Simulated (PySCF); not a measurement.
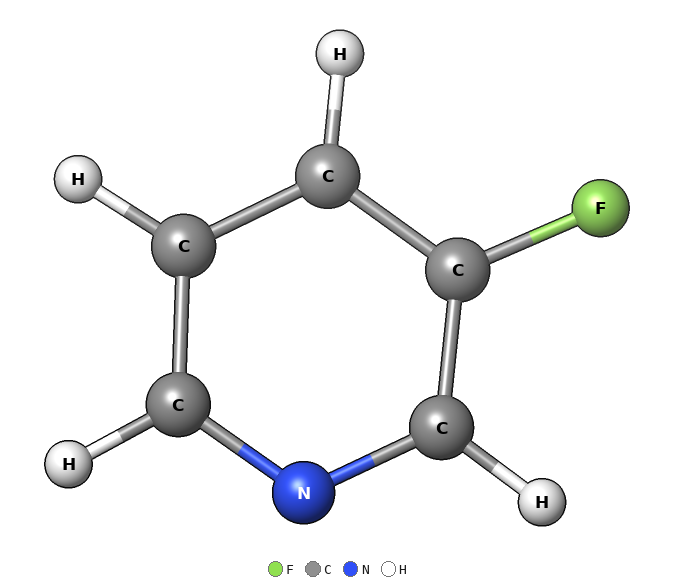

Ball-and-stick drawing of a structure.

Computed geometry: GFN2-xTB optimisation. No frequency run is at hand to confirm it as a minimum.

> Give the formula.

C5H4FN, 11 atoms: 5 carbon, 4 hydrogen, 1 fluorine and 1 nitrogen.

> Give the symmetry (Schoenflies symbol).

Cs.

The parts below concern this one geometry. Atoms keep their numbers from picture to picture.

### Quadrupole coupling

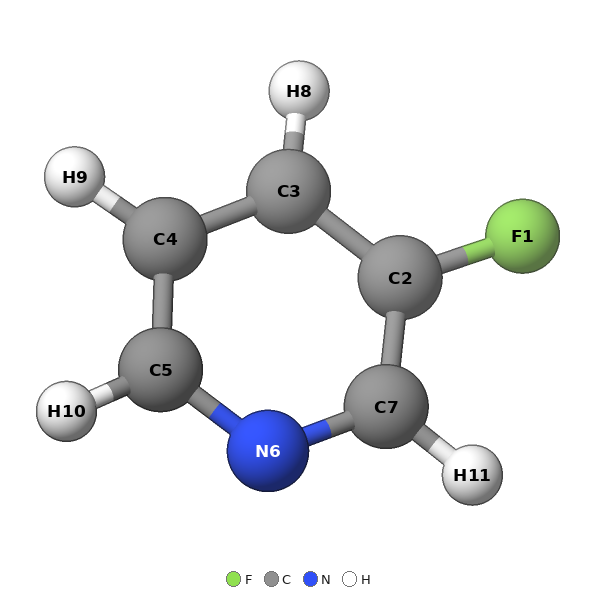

No frequency run is at hand to confirm it as a minimum. Electric field gradients from the ground-state density, PBE0/pcSseg-1 (PySCF 2.14.0), non-relativistic apart from any core potentials.

Give the largest field-gradient component, the quadrupole coupling constant and the asymmetry for 14N at N6 (Q = 20.44 mb), 2H at H8 (Q = 2.86 mb), 2H at H9 (Q = 2.86 mb).

```
atom  V_zz (a.u.)  e²qQ/h (MHz)     η
  N6       −1.165         −5.59  0.39
  H8        0.327         0.219  0.05
  H9        0.328         0.221  0.06
```

### Electronic properties

No frequency run is at hand to confirm it as a minimum. Properties computed with PBE0/pcSseg-1, gas phase (PySCF 2.14.0).

Predict the main results.

- dipole moment: 2.05 D
- HOMO energy (Kohn–Sham orbital): −7.72 eV
- LUMO energy (Kohn–Sham orbital): −1.10 eV
- HOMO–LUMO gap: 6.62 eV

### NMR shielding

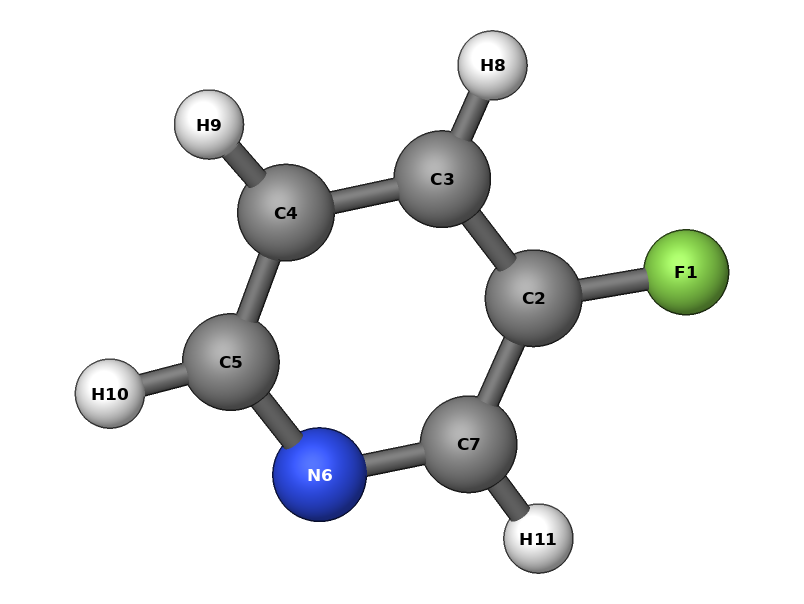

No frequency run is at hand to confirm it as a minimum. Method: GIAO PBE0/pcSseg-1 NMR shielding, non-relativistic, gas phase (PySCF 2.14.0). Principal shieldings σ11 ≤ σ22 ≤ σ33, span Ω = σ33 − σ11, skew κ = 3(σiso − σ22)/Ω.

Give the shielding tensors of the N atoms.

```tsv
atom	σ11	σ22	σ33	σiso	Ω	κ
N6	−428.6	−174.6	298.7	−101.5	727.3	0.30
```

Shieldings and span in ppm.

The PBE0/pcSseg-1 NMR shielding run behind this (11 atoms in its input) needed 16 s of wall time on one thread (processor not recorded).
